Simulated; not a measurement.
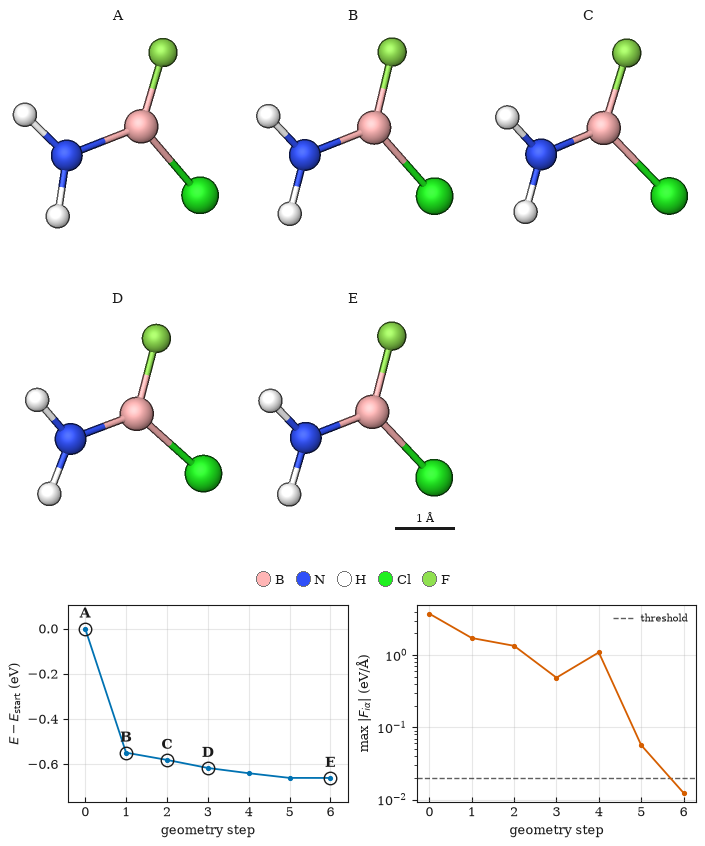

Frames of a relaxation of BNH2ClF, marked on the history of the run. Style: ball-and-stick. Shown at a tilt.

The run prepares the start of a later molecular dynamics calculation, from a guessed geometry.

Theory: RKS B3LYP/def2-SVPD.

Input
```yaml
crystal:
  periodic: [false, false, false]
  atoms:
    - { symbol: B, position_ang: [0.0, 0.0, 0.0] }
    - { symbol: "N", position_ang: [0.0, 0.0, 1.55] }
    - { symbol: H, position_ang: [-0.877, -0.2713, 2.08] }
    - { symbol: H, position_ang: [0.877, 0.2713, 2.08] }
    - { symbol: Cl, position_ang: [1.6108, 0.0, -0.93] }
    - { symbol: F, position_ang: [-1.1431, 0.0, -0.66] }
basis:
  gaussian: { orbitals: def2-SVPD }
hamiltonian:
  xc: b3lyp
relax:
  f_tol: 0.02
  max_steps: 40
output:
  orbitals: {}
```

Run as
```bash
dft run input.yaml --threads 2 --pin off --max-ram 3072MiB --backend cpu --events-out ev --progress --plain --runs-dir out
```

### What happens along the run?

The energy falls by 0.661 eV in 6 geometry steps. The largest force component goes from 3.8 to 0.012 eV/Å. The largest move after the best rigid fit is that of H3, 0.22 Å. By element the largest moves are H 0.22 Å, Cl 0.16 Å, F 0.13 Å, B 0.08 Å, N 0.08 Å. Near-neighbour distances that change, for instance: B1–N2 1.550 → 1.391 Å, B1–Cl5 1.860 → 1.784 Å, N2–H3 1.060 → 1.011 Å, B1–F6 1.320 → 1.337 Å. Bond angles that change, for instance: H3–N2–H4 120.0° → 115.1°, B1–N2–H4 120.0° → 123.0°, Cl5–B1–F6 120.0° → 117.8°. From step 0 to 1: H atoms move most (0.19 Å), energy −0.549 eV. From step 1 to 2: B1 moves most (0.12 Å), energy −0.032 eV. From step 2 to 3: Cl5 moves most (0.14 Å), energy −0.036 eV. From step 3 to 6: Cl5 moves most (0.11 Å), energy −0.044 eV.

The B3LYP/def2-SVPD relaxation behind this (6 atoms in its input) took 11 s of wall time on 2 threads of Intel Xeon Platinum 8488C (Sapphire Rapids), with a peak memory of 0.21 GiB. The host was shared with other jobs. The program was a development build.
